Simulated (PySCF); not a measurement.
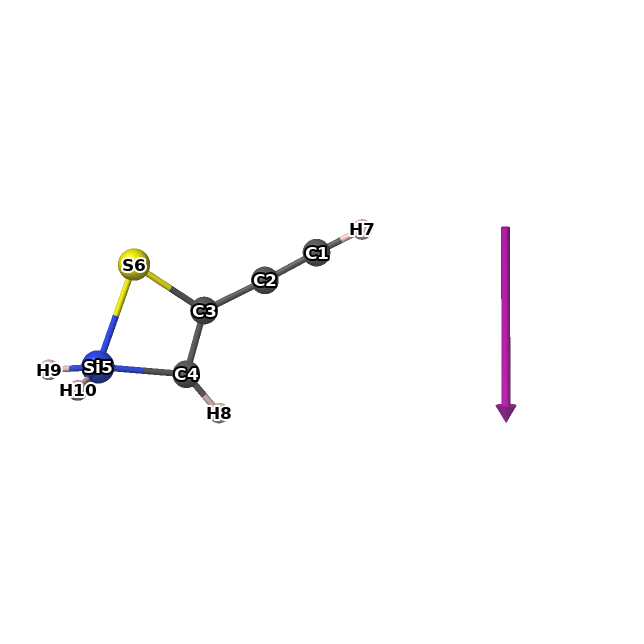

The arrow beside the molecule shows the direction of the dipole moment, from the negative to the positive end (its length means nothing). Computed geometry: GFN2-xTB optimisation. No frequency run is at hand to confirm it as a minimum. Properties computed with PBE0/pcSseg-1, gas phase (PySCF 2.14.0).

### How large is the dipole moment?

1.90 D; it points from the side of H7 to the side of H8 (the outermost atoms at the two ends).

The geometry is semi-empirical. Around Si such bond lengths and angles can be off by a tenth of an ångström or more and by several degrees, and values that hang on the shape move with them.

Cost: the PBE0/pcSseg-1 NMR shielding run behind this (10 atoms in its input) took 33 s of wall time on one thread of Arm Neoverse N1, with a peak memory of 0.67 GiB. The host was shared, so the time is rough.
